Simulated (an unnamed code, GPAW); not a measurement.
# Cutoff, mesh and smearing for a 10-layer slab of Rh(110)

Aim: the settings at which the work function of a 10-layer slab of Rh(110) stops moving.

Program: GPAW 26.7.0 and the unnamed code. Level of theory: unnamed-code plane waves; slab in vacuum with a dipole correction, relaxation, in the first sound run; inputs show where later runs differ. Results are calculated unless marked as measured.

### Step 1. The starting structure

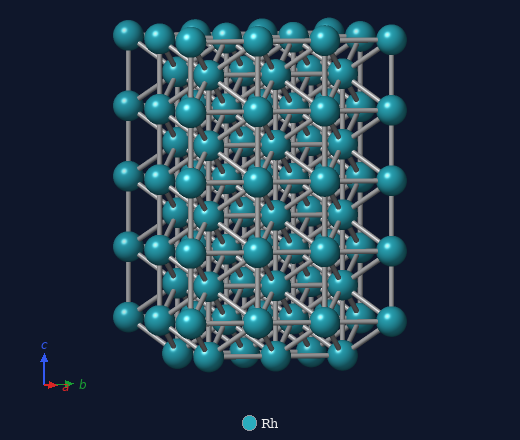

The starting structure, seen from the side, with the c axis up (rhodium blue). 2×3×1 cells are drawn. Some periodic images of atoms are drawn too.

The cell holds 10 atoms: 10 Rh. Its edges and angles: a = 3.800 Å, b = 2.687 Å, c = 28.092 Å, α = 90.0°, β = 90.0°, γ = 90.0°. Vacuum lies along c.

### Step 2. Relaxing the atoms

Forces are removed first; all later runs use this geometry. The lowest 5 atoms are held at bulk positions and keep their forces.

File input.yaml:

```yaml
crystal:
  lattice:
    - [3.8, 0.0, 0.0]
    - [0.0, 2.6870057685, 0.0]
    - [0.0, 0.0, 28.0915259583]
  atoms:
    - { symbol: Rh, position: [0.5, 0.5, 0.2847833903] }
    - { symbol: Rh, position: [0.0, 0.0, 0.3326093035] }
    - { symbol: Rh, position: [0.5, 0.5, 0.3804352168] }
    - { symbol: Rh, position: [0.0, 0.0, 0.4282611301] }
    - { symbol: Rh, position: [0.5, 0.5, 0.4760870434] }
    - { symbol: Rh, position: [0.0, 0.0, 0.5239129566] }
    - { symbol: Rh, position: [0.5, 0.5, 0.5717388699] }
    - { symbol: Rh, position: [0.0, 0.0, 0.6195647832] }
    - { symbol: Rh, position: [0.5, 0.5, 0.6673906965] }
    - { symbol: Rh, position: [0.0, 0.0, 0.7152166097] }
kpoints:
  mp_grid: { grid: [8, 12, 1] }
hamiltonian:
  xc: pbe
scf:
  occupations: { method: fermi_dirac, width: 0.1 }
efield:
  axis: 3
  dipole_correction: true
  ramp_width: 0.05
relax:
  f_tol: 0.02
  max_steps: 60
  constraints: [{ sites: [0, 1, 2, 3, 4] }]
output:
  write_potential: true
  write_density: true
  volumetric_format: npy
```

Run with:

```sh
> dft run input.yaml --threads 4 --pin off --max-ram 8192MiB --backend cpu --events-out ev --progress --plain --runs-dir out
```

Numbers of over 12 decimals in the logs are rounded to 6 here.

Log:

```text
Engine: dft, aarch64-unknown-linux-gnu
Pseudopotentials: kind: paw
Pseudopotential: Rh, paw, valence charge 17, recommended cutoff 420 eV (normal), Rh.paw
Functional definition: PBE
  parameter kappa = 0.804
  parameter beta = 0.066725
  exchange = pbe_x(kappa = kappa, mu = beta*pi^2/3)
  correlation = pbe_c(beta = beta)
Crystal: 10 atoms, lattice volume = 286.832 Å³
Basis set: ecut = 420 eV, 5645 PW (Γ), exchange–correlation on 54×36×384 points (8 copies of the dense FFT grid, shifted against one another)
Bands: 102, of which v1, the nominal top of the filled ones, is band 85 counted from 1 (84 counted from 0)
Symmetry: 4 space group operations
k-points: 35 of 96
Non-local potential: Rh, projectors of the file, l = 0: 3, l = 1: 2, l = 2: 2, l = 3: 1
PAW form: soft (Blöchl's): semilocal exchange-correlation on the pseudo side does not see the compensation charge
PAW one-centre angular grid: Rh, 590 points (default); XC on 64 Gauss nodes
Initial density: superposition of atomic densities (neutral atoms: chi_scale 0, normalization atom), corrected by the library's trained network
Initial wavefunctions: pseudopotential atomic-orbital guess
Functional: x = pbe(κ = 0.804, μ = 0.219515), c = pbe(β = 0.066725)
SCF iter   1: F=—  HF=-64025.940613 eV  |F-HF|=—  |Δ(HF+E_count)|=         —  Δρ=8.19e-3  dr2=1.78e0  ethr=1.77e-3  p=0.000 e·Å  D=1.76e-13 V/Å  ΔV_dip=-0.00 eV  dr2_dipole=9.17e-9  V_vac-E_F(+/−)=4.39/4.39 eV  ⟨swp⟩=7.6  Hψ=15786  notcnv=0  defer=35
efield: sawtooth ramp at fractional position 0.9750 (placed from the atoms, in the widest stretch of the axis that holds none; the zero of the levels goes with the place), width 0.0500; the density the first Hamiltonian is built on has a dipole p = 0.000 e·Å; the dipole correction subtracts the counter field D = 1.76e-13 V/Å, which shifts the + side's vacuum level by -0.00 eV against the − side's; the planar-averaged density in the ramp window peaks in size at 3.5e-5 e/Å³
preconditioner: auto → LDOS  [metal: Δε(μ)=0.017 eV  Ē_g=5.461 eV  σ=0.100 eV  W_gap=0.04  n_scr=70 (ndim 8)  ℏωp=20.8 eV  f_vac=0.473  D(μ)=15.19/eV (n_scr^D=154)  β→1.0]
SCF iter   2: F=—  HF=-64025.923949 eV  |F-HF|=—  |Δ(HF+E_count)|=   1.67e-2  Δρ=2.89e-3  dr2=2.82e-2  ethr=1.05e-3  p=0.000 e·Å  D=1.96e-6 V/Å  ΔV_dip=-0.00 eV  dr2_dipole=8.21e-7  V_vac-E_F(+/−)=4.66/4.66 eV  ⟨swp⟩=2.0  Hψ=4242  notcnv=0  defer=72
SCF iter   3: F=—  HF=-64025.921657 eV  |F-HF|=—  |Δ(HF+E_count)|=   2.29e-3  Δρ=1.47e-3  dr2=6.47e-3  ethr=1.66e-5  p=-0.000 e·Å  D=-1.49e-5 V/Å  ΔV_dip=0.00 eV  dr2_dipole=1.20e-7  V_vac-E_F(+/−)=4.63/4.63 eV  ⟨swp⟩=3.5  Hψ=8104  notcnv=0  defer=72
SCF iter   4: F=—  HF=-64025.920129 eV  |F-HF|=—  |Δ(HF+E_count)|=   1.53e-3  Δρ=2.17e-4  dr2=1.86e-4  ethr=3.81e-6  p=0.000 e·Å  D=4.38e-7 V/Å  ΔV_dip=-0.00 eV  dr2_dipole=1.09e-7  V_vac-E_F(+/−)=4.65/4.65 eV  ⟨swp⟩=2.0  Hψ=5062  notcnv=0  defer=72
SCF iter   5: F=—  HF=-64025.920167 eV  |F-HF|=—  |Δ(HF+E_count)|=   3.81e-5  Δρ=7.42e-5  dr2=3.62e-5  ethr=1.10e-7  p=-0.000 e·Å  D=-3.22e-7 V/Å  ΔV_dip=0.00 eV  dr2_dipole=1.69e-8  V_vac-E_F(+/−)=4.66/4.66 eV  ⟨swp⟩=3.1  Hψ=7251  notcnv=0  defer=72
SCF iter   6: F=-64025.920177 eV  HF=-64025.920178 eV  |F-HF|=6.82e-7  |Δ(HF+E_count)|=   1.10e-5  Δρ=2.10e-5  dr2=2.04e-6  ethr=5.88e-9  p=0.000 e·Å  D=2.68e-7 V/Å  ΔV_dip=-0.00 eV  dr2_dipole=1.41e-8  V_vac-E_F(+/−)=4.66/4.66 eV  ⟨swp⟩=12.6  Hψ=32407  notcnv=0
SCF 1 converged in 6 iterations: F = -64025.920177 eV  dr2 = 2.04e-6
  greatest PAW one-centre occupation: 1.000 electrons in one spin orbital (limit 2), on the Rh atom at site 4 (counted from 0), in its partial waves of l = 0
relax step   1: F+E_penalty+E_count = -64025.92017702 eV  Δ(F+E_penalty+E_count) = +0.000e0 eV  max|allowed force component| = 7.544e-1 eV/Å  Δτ_max = 0.0000 Å  (6 SCF iters, dr2 threshold 1.00e-5 eV, accepted)
Initial density: handed on by an earlier stage of this run
Initial wavefunctions: those handed on with the density
iter 1 solved again at ethr=1.08e-4 eV; its pass at ethr=3.10e-3 eV (dr2=1.84e-1 eV) is discarded
SCF iter   1: F=—  HF=-64025.982228 eV  |F-HF|=—  |Δ(HF+E_count)|=         —  Δρ=8.48e-3  dr2=1.57e-1  ethr=1.08e-4  p=-0.000 e·Å  D=-3.27e-7 V/Å  ΔV_dip=0.00 eV  dr2_dipole=6.38e-2  V_vac-E_F(+/−)=4.65/4.65 eV  ⟨swp⟩=1.9  Hψ=12683  notcnv=0  defer=75
efield: sawtooth ramp at fractional position 0.9750 (handed on by an earlier solve), width 0.0500; the density the first Hamiltonian is built on has a dipole p = -0.000 e·Å; the dipole correction subtracts the counter field D = -3.27e-7 V/Å, which shifts the + side's vacuum level by +0.00 eV against the − side's; the planar-averaged density in the ramp window peaks in size at 2.7e-6 e/Å³
preconditioner: auto → LDOS  [metal: Δε(μ)=0.003 eV  Ē_g=5.473 eV  σ=0.100 eV  W_gap=0.01  n_scr=70 (ndim 8)  ℏωp=20.8 eV  f_vac=0.474  D(μ)=15.52/eV (n_scr^D=154)  β→1.0]
SCF iter   2: F=—  HF=-64025.977209 eV  |F-HF|=—  |Δ(HF+E_count)|=   5.02e-3  Δρ=4.50e-3  dr2=4.82e-2  ethr=9.25e-5  p=0.003 e·Å  D=1.66e-3 V/Å  ΔV_dip=-0.05 eV  dr2_dipole=3.87e-3  V_vac-E_F(+/−)=4.62/4.67 eV  ⟨swp⟩=2.1  Hψ=6584  notcnv=0  defer=75
SCF iter   3: F=—  HF=-64025.967466 eV  |F-HF|=—  |Δ(HF+E_count)|=   9.74e-3  Δρ=1.11e-3  dr2=7.87e-3  ethr=2.83e-5  p=0.002 e·Å  D=1.48e-3 V/Å  ΔV_dip=-0.04 eV  dr2_dipole=1.72e-3  V_vac-E_F(+/−)=4.62/4.66 eV  ⟨swp⟩=2.8  Hψ=6840  notcnv=0  defer=75
SCF iter   4: F=—  HF=-64025.966481 eV  |F-HF|=—  |Δ(HF+E_count)|=   9.85e-4  Δρ=3.80e-4  dr2=5.35e-4  ethr=4.63e-6  p=0.003 e·Å  D=1.74e-3 V/Å  ΔV_dip=-0.05 eV  dr2_dipole=2.72e-5  V_vac-E_F(+/−)=4.62/4.67 eV  ⟨swp⟩=2.7  Hψ=5701  notcnv=0  defer=76
SCF iter   5: F=—  HF=-64025.966449 eV  |F-HF|=—  |Δ(HF+E_count)|=   3.28e-5  Δρ=1.56e-4  dr2=1.57e-4  ethr=3.15e-7  p=0.003 e·Å  D=1.82e-3 V/Å  ΔV_dip=-0.05 eV  dr2_dipole=4.28e-6  V_vac-E_F(+/−)=4.62/4.67 eV  ⟨swp⟩=2.2  Hψ=5337  notcnv=0  defer=76
SCF iter   6: F=-64025.966449 eV  HF=-64025.966469 eV  |F-HF|=2.02e-5  |Δ(HF+E_count)|=   2.01e-5  Δρ=5.63e-5  dr2=2.28e-5  ethr=2.09e-8  p=0.003 e·Å  D=1.85e-3 V/Å  ΔV_dip=-0.05 eV  dr2_dipole=4.42e-6  V_vac-E_F(+/−)=4.62/4.67 eV  ⟨swp⟩=12.1  Hψ=34942  notcnv=0
SCF 2 converged in 6 iterations: F = -64025.966449 eV  dr2 = 2.28e-5
  greatest PAW one-centre occupation: 1.000 electrons in one spin orbital (limit 2), on the Rh atom at site 2 (counted from 0), in its partial waves of l = 0
[...]
SCF iter   2: F=—  HF=-64025.974094 eV  |F-HF|=—  |Δ(HF+E_count)|=   4.65e-4  Δρ=9.00e-4  dr2=1.69e-3  ethr=4.92e-6  p=0.002 e·Å  D=1.25e-3 V/Å  ΔV_dip=-0.04 eV  dr2_dipole=4.17e-6  V_vac-E_F(+/−)=4.63/4.67 eV  ⟨swp⟩=2.1  Hψ=6396  notcnv=0  defer=78
SCF iter   3: F=—  HF=-64025.973620 eV  |F-HF|=—  |Δ(HF+E_count)|=   4.74e-4  Δρ=2.88e-4  dr2=3.69e-4  ethr=9.95e-7  p=0.002 e·Å  D=1.34e-3 V/Å  ΔV_dip=-0.04 eV  dr2_dipole=6.60e-5  V_vac-E_F(+/−)=4.63/4.67 eV  ⟨swp⟩=2.7  Hψ=6716  notcnv=0  defer=78
SCF iter   4: F=—  HF=-64025.973585 eV  |F-HF|=—  |Δ(HF+E_count)|=   3.51e-5  Δρ=1.09e-4  dr2=3.84e-5  ethr=2.17e-7  p=0.002 e·Å  D=1.27e-3 V/Å  ΔV_dip=-0.04 eV  dr2_dipole=5.37e-7  V_vac-E_F(+/−)=4.63/4.67 eV  ⟨swp⟩=2.7  Hψ=5698  notcnv=0  defer=78
SCF iter   5: F=—  HF=-64025.973582 eV  |F-HF|=—  |Δ(HF+E_count)|=   2.74e-6  Δρ=3.81e-5  dr2=8.89e-6  ethr=4.12e-9  p=0.002 e·Å  D=1.24e-3 V/Å  ΔV_dip=-0.03 eV  dr2_dipole=5.25e-8  V_vac-E_F(+/−)=4.63/4.67 eV  ⟨swp⟩=12.5  Hψ=34088  notcnv=0
SCF iter   6: F=-64025.973584 eV  HF=-64025.973584 eV  |F-HF|=4.43e-7  |Δ(HF+E_count)|=   2.34e-6  Δρ=1.34e-5  dr2=1.05e-6  ethr=4.12e-9  p=0.002 e·Å  D=1.23e-3 V/Å  ΔV_dip=-0.03 eV  dr2_dipole=6.21e-8  V_vac-E_F(+/−)=4.64/4.67 eV  ⟨swp⟩=11.7  Hψ=29784  notcnv=0
SCF 3 converged in 6 iterations: F = -64025.973584 eV  dr2 = 1.05e-6
relax step   3: F+E_penalty+E_count = -64025.97358374 eV  Δ(F+E_penalty+E_count) = -7.135e-3 eV  max|allowed force component| = 5.388e-2 eV/Å  Δτ_max = 0.0261 Å  (6 SCF iters, dr2 threshold 7.00e-6 eV, accepted)
SCF iter   1: F=—  HF=-64025.973888 eV  |F-HF|=—  |Δ(HF+E_count)|=         —  Δρ=2.14e-4  dr2=8.27e-5  ethr=5.22e-7  p=0.002 e·Å  D=1.23e-3 V/Å  ΔV_dip=-0.03 eV  dr2_dipole=3.20e-5  V_vac-E_F(+/−)=4.64/4.67 eV  ⟨swp⟩=2.4  Hψ=6161  notcnv=0  defer=77
efield: sawtooth ramp at fractional position 0.9750 (handed on by an earlier solve), width 0.0500; the density the first Hamiltonian is built on has a dipole p = 0.002 e·Å; the dipole correction subtracts the counter field D = 1.23e-3 V/Å, which shifts the + side's vacuum level by -0.03 eV against the − side's; the planar-averaged density in the ramp window peaks in size at 4.5e-6 e/Å³
preconditioner: auto → LDOS  [metal: Δε(μ)=0.003 eV  Ē_g=5.472 eV  σ=0.100 eV  W_gap=0.01  n_scr=70 (ndim 8)  ℏωp=20.8 eV  f_vac=0.473  D(μ)=15.51/eV (n_scr^D=154)  β→1.0]
SCF iter   2: F=—  HF=-64025.973726 eV  |F-HF|=—  |Δ(HF+E_count)|=   1.63e-4  Δρ=9.03e-5  dr2=1.75e-5  ethr=4.86e-8  p=0.002 e·Å  D=1.08e-3 V/Å  ΔV_dip=-0.03 eV  dr2_dipole=1.17e-6  V_vac-E_F(+/−)=4.64/4.67 eV  ⟨swp⟩=2.0  Hψ=5821  notcnv=0  defer=77
SCF iter   3: F=—  HF=-64025.973724 eV  |F-HF|=—  |Δ(HF+E_count)|=   1.39e-6  Δρ=3.83e-5  dr2=8.29e-6  ethr=1.03e-8  p=0.002 e·Å  D=1.13e-3 V/Å  ΔV_dip=-0.03 eV  dr2_dipole=1.56e-6  V_vac-E_F(+/−)=4.64/4.67 eV  ⟨swp⟩=2.0  Hψ=5483  notcnv=0  defer=77
SCF iter   4: F=—  HF=-64025.973724 eV  |F-HF|=—  |Δ(HF+E_count)|=   4.63e-7  Δρ=7.80e-6  dr2=2.43e-7  ethr=4.88e-9  p=0.002 e·Å  D=1.10e-3 V/Å  ΔV_dip=-0.03 eV  dr2_dipole=2.31e-11  V_vac-E_F(+/−)=4.64/4.67 eV  ⟨swp⟩=2.0  Hψ=4948  notcnv=0  defer=77
SCF iter   5: F=—  HF=-64025.973724 eV  |F-HF|=—  |Δ(HF+E_count)|=   1.47e-7  Δρ=3.79e-6  dr2=1.55e-7  ethr=5.88e-11  p=0.002 e·Å  D=1.10e-3 V/Å  ΔV_dip=-0.03 eV  dr2_dipole=2.50e-9  V_vac-E_F(+/−)=4.64/4.67 eV  ⟨swp⟩=11.2  Hψ=28762  notcnv=0
SCF iter   6: F=-64025.973724 eV  HF=-64025.973724 eV  |F-HF|=4.03e-9  |Δ(HF+E_count)|=   3.88e-8  Δρ=1.28e-6  dr2=1.61e-8  ethr=5.88e-11  p=0.002 e·Å  D=1.09e-3 V/Å  ΔV_dip=-0.03 eV  dr2_dipole=1.79e-13  V_vac-E_F(+/−)=4.64/4.67 eV  ⟨swp⟩=10.1  Hψ=25403  notcnv=0
SCF 4 converged in 6 iterations: F = -64025.973724 eV  dr2 = 1.61e-8
relax step   4: F+E_penalty+E_count = -64025.97372390 eV  Δ(F+E_penalty+E_count) = -1.402e-4 eV  max|allowed force component| = 9.136e-3 eV/Å  Δτ_max = 0.0033 Å  (6 SCF iters, accepted)
NSCF: frozen V_eff on 35 k-points
the band table was solved once a step of the walk had ended and its energy, with any forces and stress, was formed, with the checks that follow a solve (17744 applications of the Hamiltonian). They found nothing against the state; the energy, forces and stress were not computed again (output.eigenvalues in the input reference)
WARN: The input density's exchange-correlation potential varies sharply where the density is thin. Do not read a vacuum level from v_tot or v_xc, or from such a field of the output density. On a cell that repeats whose density bears no net charge and no dipole along the vacuum's axis use v_es (v_loc + v_h of the components); under efield.dipole_correction with no amplitude use v_es + v_field, which holds any external [...]
SCF converged after 6 iterations
Free energy (F): -64025.973724 eV
Harris-Foulkes:  -64025.973724 eV  (|F-HF|=4.03e-9)
Internal energy: -64025.451581 eV  (E = F + TS)
E sigma→0 (E₀):  -64025.712652 eV
Entropy (-TS):   -0.522143 eV (-52.214 meV/atom)
Fermi energy:    8.301495 eV
Dipole field:    D = 0.001095 V/Å  (p = 0.001736 e·Å, saw-weighted, corrected)
Work function:   Φ+ = 4.6397 eV   Φ− = 4.6704 eV
Levels:          The Fermi level and band energies are counted from a zero that moves with the ramp; work functions are not
--- Per-component energies (eV) ---
  E_band       = -3212.269296
  E_kinetic    = 5728.054168
  E_local      = -340266.264052  (includes V_loc(G=0)·N_el)
  E_nonlocal   = 3552.373260
  E_hartree    = 166633.364770
  E_xc         = -2213.984332
  E_vxc        = -2778.677011  (∫ρ·V_xc dr)
  E_paw        = -35871.390064  (= ΣΔE_a)
  E_vpaw       = -2714.517056  (= ΣTr[D̂ρ^β])
  E_aug_tail   = 0.008550  (compensation charges beyond the density's cutoff)
  E_efield     = 0.000001  (sawtooth field / dipole correction)
  E_vefield    = -0.004049  (∫n·V_field dr)
  E_ewald      = 138412.386120
  E_smearing   = -0.522143  (= −TS)
  E_closure    = 0.000000  (closes the sum)
  Σ components = -64025.973724   (vs F -64025.973724, Δ=0.00e0)
--- Forces (eV/Å), atoms counted from 1 ---
  atom   1  Rh     0.00000000     0.00000000     0.67417600
  atom   2  Rh     0.00000000     0.00000000    -0.76033350
  atom   3  Rh     0.00000000     0.00000000    -0.25994620
  atom   4  Rh     0.00000000     0.00000000     0.26809616
  atom   5  Rh     0.00000000     0.00000000     0.07534301
  atom   6  Rh     0.00000000     0.00000000     0.00018925
  atom   7  Rh     0.00000000     0.00000000     0.00500514
  atom   8  Rh     0.00000000     0.00000000    -0.00885378
  atom   9  Rh     0.00000000     0.00000000     0.00913554
  atom  10  Rh     0.00000000     0.00000000    -0.00278180
  max |Σ_I F_I| component: 2.98e-5 eV/Å
--- Band table (eV; the first three rows and the last of 35) ---
  k-point 0: bands = [... 81 lower, 7.5355, 7.6209, 7.7420, 7.8120, 7.9773, 8.1319, 8.3732, 8.4658, ... 13 higher]
  k-point 1: bands = [... 81 lower, 7.4493, 7.5910, 7.6336, 7.9621, 7.9690, 8.1341, 8.3979, 8.4139, ... 13 higher]
  k-point 2: bands = [... 81 lower, 7.6074, 7.6289, 7.7217, 7.9104, 7.9631, 8.0613, 8.2082, 8.2510, ... 13 higher]
  k-point 34: bands = [... 81 lower, 8.7583, 8.8052, 8.8279, 8.9046, 8.9122, 8.9262, 8.9298, 9.1279, ... 13 higher]
--- Relaxed structure (4 steps of the walk, 4 accepted, 0 SCFs on fresh bases) ---
  F+E_penalty+E_count = -64025.97372390 eV   max|allowed force component| = 9.136e-3 eV/Å
  atoms:
    - { symbol: Rh, position: [0.5, 0.5, 0.2847833903] }
    - { symbol: Rh, position: [0.0, 0.0, 0.3326093035] }
    - { symbol: Rh, position: [0.5, 0.5, 0.380435] }
    - { symbol: Rh, position: [0.0, 0.0, 0.4282611301] }
    - { symbol: Rh, position: [0.5, 0.5, 0.476087] }
    - { symbol: Rh, position: [0.0, 0.0, 0.525212] }
    - { symbol: Rh, position: [0.5, 0.5, 0.572723] }
    - { symbol: Rh, position: [0.0, 0.0, 0.621429] }
    - { symbol: Rh, position: [0.5, 0.5, 0.671335] }
    - { symbol: Rh, position: [0.0, 0.0, 0.714870] }
```

Wall time 3.5 min (4 threads of Arm Neoverse N1, shared host); peak memory 1.3 GiB.

Step by step:

| step | energy less that of the first step (eV) | largest force component (eV/Å) |
| --- | --- | --- |
| 1 | 0.0000 | 0.7544 |
| 2 | -0.0463 | 0.3347 |
| 3 | -0.0534 | 0.0539 |
| 4 | -0.0535 | 0.0091 |

Forces are held to the 4 operations that the run works with; a distortion that breaks them can't arise in this run.

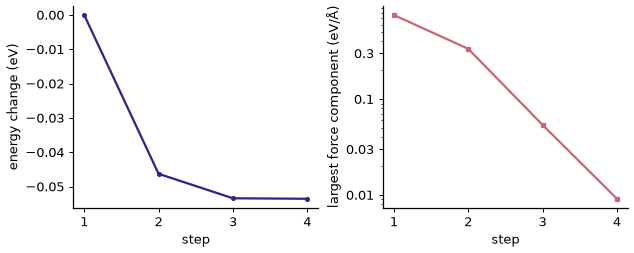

Energy and largest force along the relaxation.

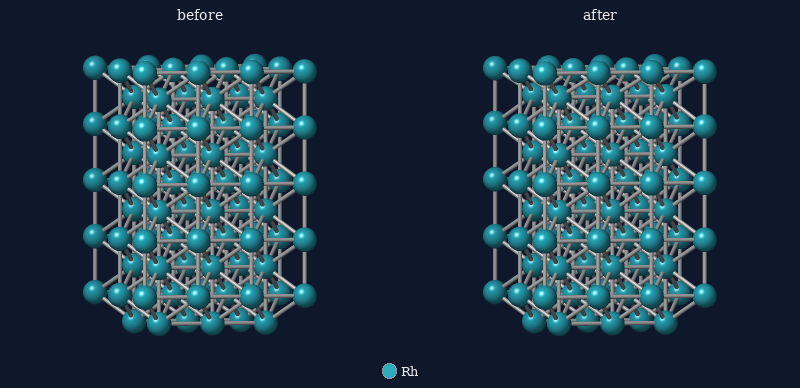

Before and after, at one scale.

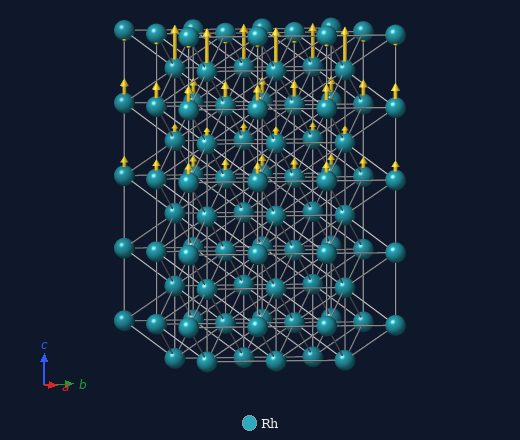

Displacements in the relaxation, exaggerated; the longest in the cell stands for 0.11 Å. 2×3×1 cells are drawn. Some periodic images of atoms are drawn too.

The atoms that moved most (Å):

| atom | dx | dy | dz | length |
| --- | --- | --- | --- | --- |
| Rh9 | 0.000 | 0.000 | 0.111 | 0.111 |
| Rh8 | 0.000 | 0.000 | 0.052 | 0.052 |
| Rh6 | 0.000 | 0.000 | 0.037 | 0.037 |
| Rh7 | 0.000 | 0.000 | 0.028 | 0.028 |
| Rh10 | 0.000 | 0.000 | -0.010 | 0.010 |

Numbers from this step:

```
free energy             : -64025.9737 eV
smearing term TS        : 0.5221 eV
symmetry operations     : 4
upper work function     : 4.640 eV
lower work function     : 4.670 eV
dipole along the normal : 0.001736 e·Å
dipole field            : 0.001095 V/Å
vacuum level above      : 12.94 eV
vacuum level below      : 12.97 eV
```

The electrostatic potential energy of an electron (with the applied field's), less the Fermi level, planar mean oscillates, so the rows of the table below give means over windows of 1.32 Å about each position, cut where the curve ends. Its maxima inside the range that stand out by 2 % of the span (Å: eV): 8.6: -10.2, 9.9: -10.8, 11.4: -10.8, 12.7: -10.7, 14.0: -9.88, 15.4: -10.9, 16.8: -10.2, 18.1: -9.37, 19.5: -13.1. Its minima: 8.0: -14.8, 9.4: -15.6, 10.7: -15.6, 12.0: -15.6, 13.3: -15.5, 14.8: -15.6, 16.1: -15.6, 17.4: -15.4, 18.9: -15.8, 20.0: -15.2.

The electrostatic potential energy of an electron (with the applied field's), less the Fermi level, planar mean by z; means over each step:

| z (Å) | electrostatic potential energy of an electron (with the applied field's), less the Fermi level, planar mean (eV) |
| --- | --- |
| 0.66 | 4.67 |
| 1.98 | 4.67 |
| 3.30 | 4.67 |
| 4.62 | 4.66 |
| 5.94 | 4.40 |
| 7.26 | -3.43 |
| 8.58 | -12.7 |
| 9.90 | -13.2 |
| 11.22 | -13.2 |
| 12.54 | -13.2 |
| 13.86 | -12.7 |
| 15.18 | -13.2 |
| 16.50 | -12.9 |
| 17.82 | -12.5 |
| 19.14 | -14.2 |
| 20.46 | -8.43 |
| 21.78 | 3.94 |
| 23.10 | 4.62 |
| 24.42 | 4.64 |
| 25.74 | 4.64 |
| 27.06 | 4.64 |

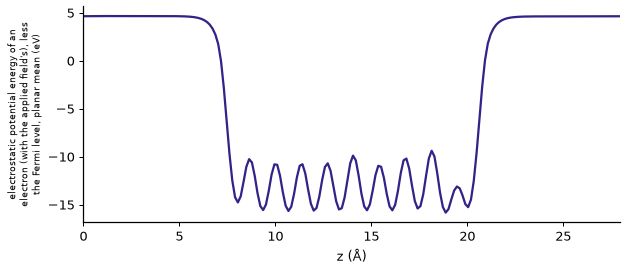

Electrostatic potential energy of an electron (with the applied field's), less the Fermi level, planar mean against z.

(Continued in part 2 of 3.)

[Logs are printed without paths, hosts, clocks, repeated set-up lines and the standing remarks that a program may print on its own settings, such as how far it seeks lower states.]

[Hosts, paths, dates, database ids (printed as entryN), source tags and the programs' standing remarks are cut or masked in the printed files.]
